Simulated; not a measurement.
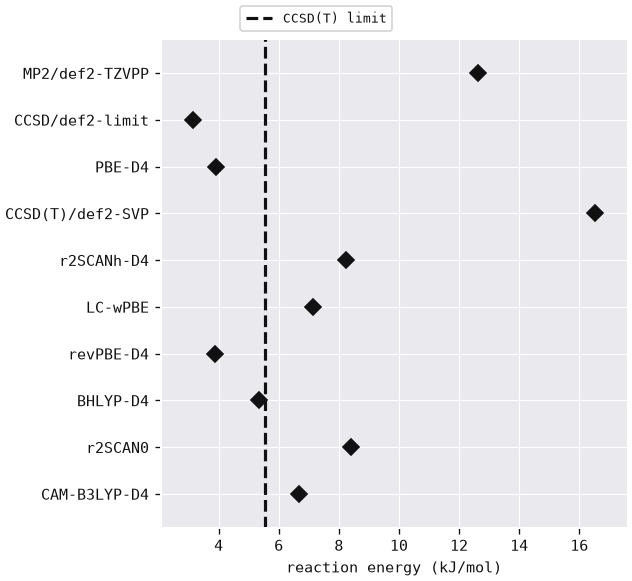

Electronic reaction energy of SiICl₃ (Cl[Si](Cl)(Cl)I) + TiH₂O₂IF ([OH][Ti]([OH])([F])[I]) → SiI₂Cl₂ (Cl[Si](Cl)(I)I) + TiH₂O₂ClF ([OH][Ti]([OH])([F])[Cl]) (SMILES in brackets) at several levels (functionals in def2-TZVPP unless a basis is named), isolated molecules at PBE0-D4 triple-zeta geometries, minima by their frequencies, no zero-point or thermal terms. The line is frozen-core CCSD(T) at the basis limit (MP2 extrapolated from triple and quadruple zeta, plus CCSD(T) less MP2 in a smaller set). No dispersion term is added to LC-wPBE and r2SCAN0. The distance of MP2/def2-TZVPP and CCSD(T)/def2-SVP to the limit includes basis error. Core potentials past Kr. The limit lies 5.6 kJ/mol from CCSD(T)/def2-TZVPP, so the line itself is uncertain by a part of that.

**What do zero-point energy and temperature add?**

Zero-point change −1.0 kJ/mol; at 298.15 K and 1 bar the CCSD(T) limit plus thermal terms gives an enthalpy of reaction of 5.1 and a free energy of 3.2 kJ/mol (harmonic PBE0-D4 modes, ideal gas).

**Give the values.**

| level | kJ/mol | less CCSD(T) limit |
| --- | --- | --- |
| MP2/def2-TZVPP | 12.6 | 7.1 |
| CCSD/def2-limit | 3.1 | −2.4 |
| PBE-D4 | 3.9 | −1.6 |
| CCSD(T)/def2-SVP | 16.5 | 11.0 |
| r2SCANh-D4 | 8.2 | 2.7 |
| LC-wPBE | 7.2 | 1.6 |
| revPBE-D4 | 3.9 | −1.7 |
| BHLYP-D4 | 5.3 | −0.2 |
| r2SCAN0 | 8.4 | 2.9 |
| CAM-B3LYP-D4 | 6.7 | 1.1 |
| CCSD(T) limit | 5.5 | 0.0 |

Caveats: no scalar relativity up to krypton; outer-core shells are correlated without core-valence functions, which makes the correlated values less sure; spin-orbit coupling is left out, and with I it can shift these values.
